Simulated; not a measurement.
# Amorphous In₂O₃: pair distribution functions

Amorphous In₂O₃ at 6.21 g/cm³. 75 atoms were held at 2600 K for 0.7 ps with the machine-learned potential MACE-MP-0b2 and cooled to 300 K within 2.7 ps, a quench that leaves the atoms little time to order. After that the atoms were relaxed with PBE in the fixed cell. The density is an input, not a result. g(r) compares the number of pairs at each distance with that of a uniform spread of atoms, here smoothed by 0.07 Å.

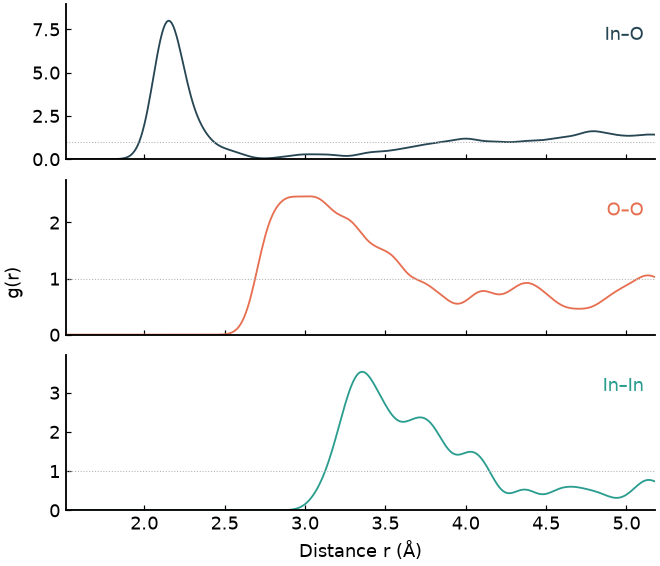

The In–O bonds average 2.21 Å, with a spread of 0.12 Å. Any cutoff between 2.61 and 2.84 Å counts the same neighbours: 5.33 for each In atom on average. The curves end at 5.2 Å, half the width of the periodic box.

Values given without a source come from calculations.

Cost of the run (relaxation of atoms, PBE, In2O3, 75 atoms, k-mesh 1×1×1, cutoff 420 eV): 6.7 min of wall time on 4 threads of Arm Neoverse V1, shared host.
